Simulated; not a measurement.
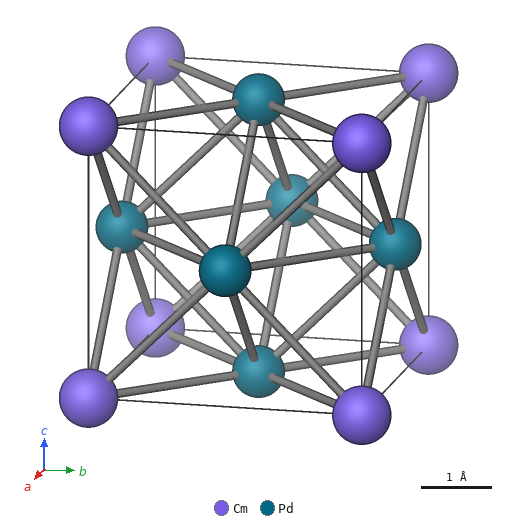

Structure drawing (ball-and-stick), viewed slightly off an axis. Lines trace the edges of the conventional unit cell.

Cell dimensions are a = 4.070 Å, b = 4.070 Å, c = 4.070 Å, α = 90.00°, β = 90.00°, γ = 90.00°.

A stick is drawn for Cm–Pd up to 3.22 Å, Pd–Pd up to 3.22 Å (cut-off distances).

**What composition does the cell have?**

CmPd₃. The cell holds 1 Cm, 3 Pd, counting shared atoms by their share.

**Determine the space group.**

Pm-3m (No. 221), with Cm on 1a and Pd on 3c.

**Which textbook structure type do you recognise?**

Cu₃Au (L1₂) type.

**Is the bonded network molecular, chain-like, layered or three-dimensional?**

The bonds build a three-dimensional framework.

Source of the structure: a structure type known for this compound. The cell was then strained or its atoms displaced on purpose. The program was used for an electronic-structure calculation on it.

Time and hardware: the LDA single point behind this (4 atoms in its input) needed 11 s on 4 threads (processor not recorded). Launch command: `dft run input.yaml --threads 4 --pin off --max-ram 4096MiB --backend cpu --events-out ev --progress --plain --runs-dir out`. The program was a development build.
